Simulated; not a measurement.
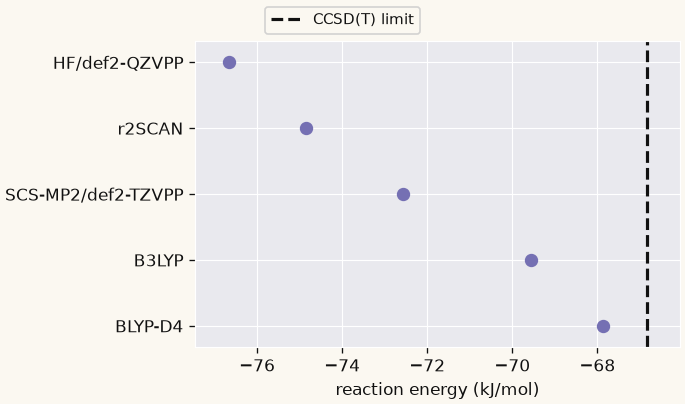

Electronic reaction energy of InBH₂OCl₂ ([OH][InH][B](Cl)Cl) + HBr (Br) → BBrCl₂ (ClB(Cl)Br) + InH₃O ([OH][InH2]) (SMILES in brackets) at several levels (functionals in def2-TZVPP unless a basis is named), isolated molecules at PBE0-D4 triple-zeta geometries, minima by their frequencies, no zero-point or thermal terms. The line is frozen-core CCSD(T) at the basis limit (MP2 extrapolated from triple and quadruple zeta, plus CCSD(T) less MP2 in a smaller set). No dispersion term is added to r2SCAN and B3LYP. The distance of SCS-MP2/def2-TZVPP to the limit includes basis error. Core potentials past Kr.

What range do the values span, the line included?

From −76.7 kJ/mol (HF/def2-QZVPP) to −66.8 kJ/mol (CCSD(T) limit).

Give the values.

```
             level  kJ/mol  less CCSD(T) limit
     HF/def2-QZVPP   −76.7                −9.8
            r2SCAN   −74.8                −8.0
SCS-MP2/def2-TZVPP   −72.6                −5.7
             B3LYP   −69.6                −2.7
           BLYP-D4   −67.9                −1.0
     CCSD(T) limit   −66.8                 0.0
```

Known limits of this run: no scalar relativity up to krypton; outer-core shells are correlated without core-valence functions, which makes the correlated values less sure; spin-orbit coupling is left out, and with In it can shift these values; one conformer of each flexible molecule.
